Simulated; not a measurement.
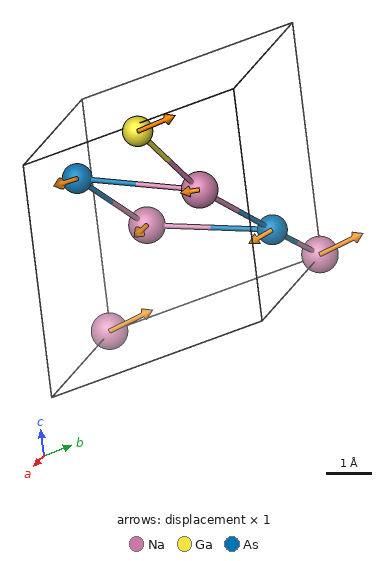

This is a relaxation of crystalline Na$_{3}$GaAs$_{2}$ (built on the Ca3SiBr2-71 type type). The starting structure is drawn; orange arrows show the displacements (the part carried along by the change of the cell is left out), at their true length.

The picture is a ball-and-stick view of the cell of the calculation, reduced to other axes, seen slightly off an axis. Lengths and directions refer to the drawn axes.

Case: shaken.

Theory: DFT, PBEsol, plane waves, PAW. Settings: plane-wave cutoff 420 eV; k-point mesh 6 × 6 × 6; occupations fermi dirac; smearing width 0.05 eV; no spin polarisation; cell and atoms relaxed; force threshold 0.01 eV/Å; at most 120 steps.

**What did the optimiser do to the structure, and how much energy did it gain?**

Over 24 accepted moves (28 points after the start) the energy falls by 317 meV per atom. Largest force component: 1.4 eV/Å at the start, 0.0095 eV/Å at the end. Pressure: −0.01 GPa at the start and 0.01 GPa at the end. The line search rejected the trial steps at points 18, 21 of the run. At 2 points the geometry stayed and the basis and grid were re-selected for the new cell (energy shift of 0.2 meV per atom at most each time). The atom that moves furthest relative to the cell is a Na atom (1.18 Å along +b). Largest moves by element: Na 1.18 Å, Ga 1.00 Å, As 0.73 Å. Cell: a 4.883 → 4.344 Å (−11.0 %), b 5.475 → 6.058 Å (+10.7 %), c 6.743 → 6.789 Å (+0.7 %), α 66.7° → 62.6°, β 69.5° → 66.6°, γ 89.6° → 88.1°. Volume −6.5 %. Near-neighbour distances that change, for instance: As–Ga 3.966 → 2.599 Å, Na–Na 4.555 → 3.319 Å, As–Ga 3.900 → 2.667 Å, As–Ga 3.682 → 2.759 Å. Bond angles that change, for instance: As–Na–As 176.9° → 102.9°, As–Na–As 173.4° → 115.4°, Na–Ga–Na 170.4° → 126.6°. The space group stays P1 (No. 1). Cost: 12 min on 2 threads of Arm Neoverse V2, with other jobs on the host, peak memory 0.8 GiB.
